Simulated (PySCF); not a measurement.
SiH (charge +1)

```xyz
2

Si    0.0000    0.0000   -0.0533
H     0.0000    0.0000    1.4797
```

Level of theory: PBE0/jorge-DZP-DKH, spin-free X2C-1e, Gaussian nucleus, at a bond length of 1.533 Å (PySCF).

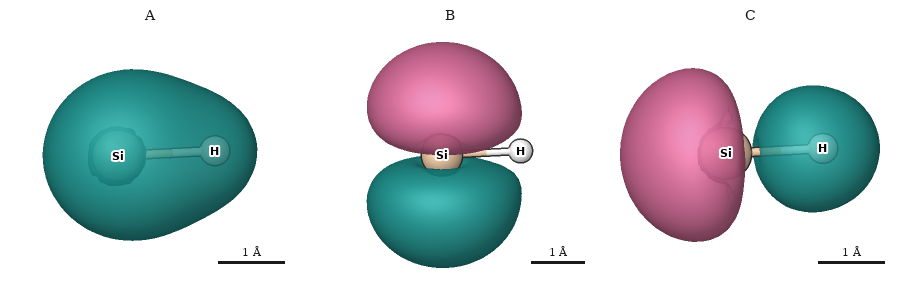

Figure 1. Three frontier orbitals, each drawn at the value that holds 80 % of its norm (teal and pink are the two phases), in no order; of a degenerate pair one member is drawn.

Q: Name the orbitals and rank them from lowest to highest energy.

A: Orbital A: σ, occupied, −21.43 eV; mainly on Si (80 %).
Orbital C: σ, occupied, −15.37 eV; mainly on Si (70 %).
Orbital B: π, empty, −10.53 eV; almost wholly on Si.

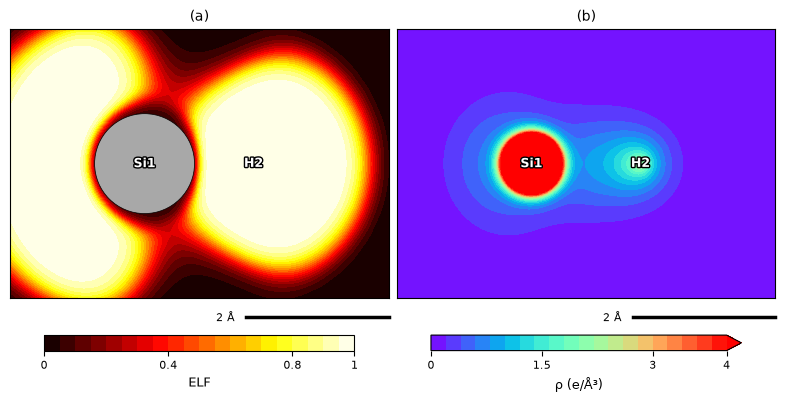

Figure 2. (a) ELF; (b) electron density on a plane that holds the molecular axis. Grey discs cover the atomic cores in the ELF map.

Q: Read the bonding off the picture.

A: The section cuts through Si and H sites. Si–H (1.53 Å): ρ at the midpoint is about 0.81 e/Å³; the ELF climbs to about 1 towards the hydrogen, as it does in any bond to H. The ELF also peaks beside Si1, away from the bonds: lone-pair regions.

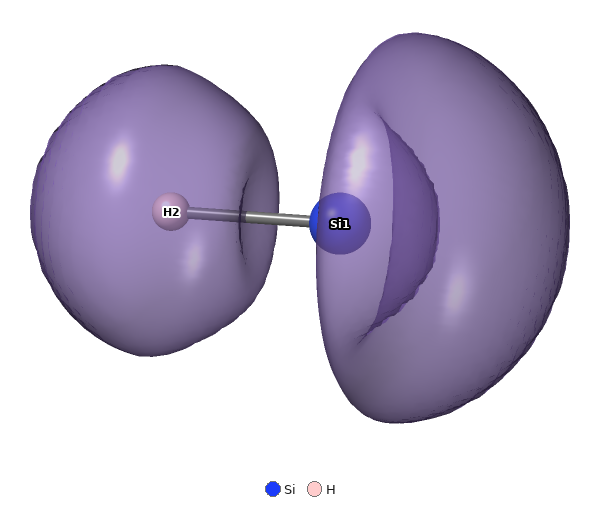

Figure 3. Isosurface of the electron localisation function at 0.8 (purple), seen from one side. Only the valence region is drawn (cores and ρ < 0.01 e/Å³ removed).

Q: Identify the bonds, lone pairs and shells in this picture.

A: The surface consists of one region around a hydrogen nucleus and one lobe on Si, pointing away from the bonds (lone pairs).
